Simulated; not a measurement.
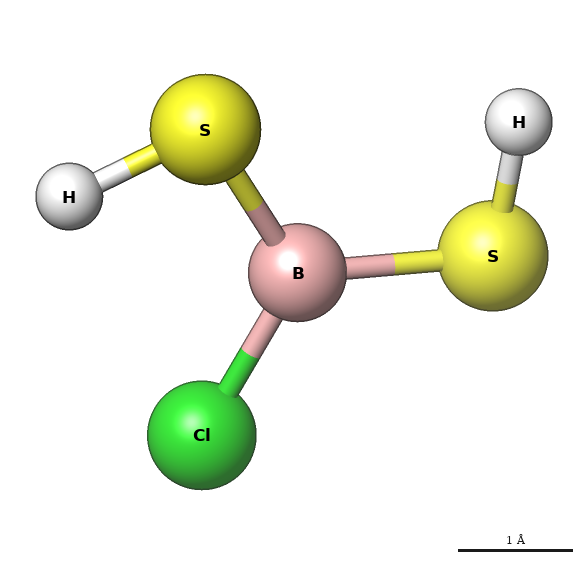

Figure made from data computed with an electronic-structure code.

The picture shows a molecular structure as a ball-and-stick model.

Question: Give the formula.

Answer: BClH₂S₂, 6 atoms: 1 boron, 1 chlorine, 2 hydrogen and 2 sulfur.

Question: Give a SMILES string for it.

Answer: SB(S)Cl

Question: How many sets of symmetry-equivalent atoms are there?

Answer: 6: 1 S, 1 B, 1 S, 1 Cl, 1 H, 1 H.

Question: Which point group does it belong to?

Answer: Cs.

Question: Count the bonded pairs by element.

Answer: 2 B–S, 2 S–H, 1 B–Cl.

Timing: the PBE0-D4/def2-TZVP relaxation behind this (6 atoms in its input) took 15 s on 4 threads of Arm Neoverse V1. The host was shared with other jobs. The program was a development build.
